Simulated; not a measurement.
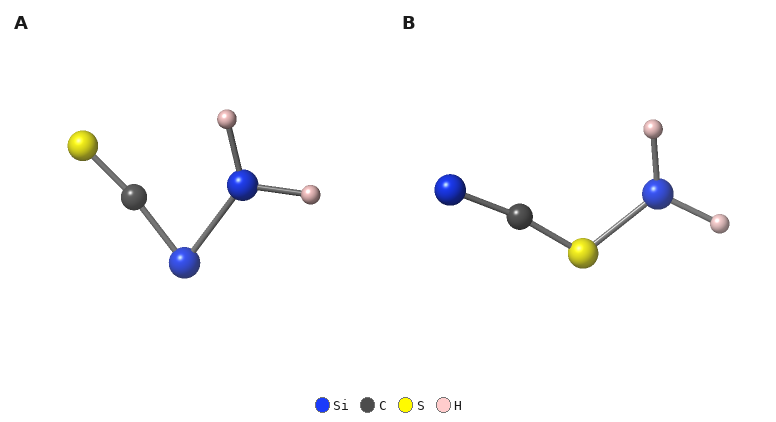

2 stationary structures of one formula. Geometries: PBE0-D4/def2-TZVP. Electronic energies: RHF-CCSD(T) (frozen core)/def2-TZVPP, without zero-point energy. No frequency run is at hand to confirm each as a minimum.

Which is lowest in energy, and by how much?

Answer. A is lowest (Cs); B lies 122.3 kJ/mol above it.

Give E(B) − E(A) in kJ/mol at these levels too: RHF-CCSD(T) (frozen core)/def2-TZVPP; ωB97M-V/def2-TZVPP; r2SCAN-D4/def2-TZVPP; PBE0-D4/def2-TZVPP; PBE-D4/def2-TZVPP; B3LYP-D4/def2-TZVPP; PBE0-D4/def2-TZVP.

```json
{"level": "RHF-CCSD(T) (frozen core)/def2-TZVPP", "E(B) − E(A) (kJ/mol)": "+122.3"}
{"level": "ωB97M-V/def2-TZVPP", "E(B) − E(A) (kJ/mol)": "+123.5"}
{"level": "r2SCAN-D4/def2-TZVPP", "E(B) − E(A) (kJ/mol)": "+127.5"}
{"level": "PBE0-D4/def2-TZVPP", "E(B) − E(A) (kJ/mol)": "+125.1"}
{"level": "PBE-D4/def2-TZVPP", "E(B) − E(A) (kJ/mol)": "+124.1"}
{"level": "B3LYP-D4/def2-TZVPP", "E(B) − E(A) (kJ/mol)": "+114.9"}
{"level": "PBE0-D4/def2-TZVP", "E(B) − E(A) (kJ/mol)": "+125.3"}
```

Cost: 14 timed runs behind this (inputs of 6 atoms) took 3.5 to 74 s of wall time each (median 9.5 s), on 2 threads of Arm Neoverse N1. Of these: PBE-D4/def2-TZVPP (2 runs), 3.5 to 4.9 s each; PBE0-D4/def2-TZVP relaxation, 74 s. Each time covers all that its run computed. The hosts were shared with other jobs. The program was a development build.
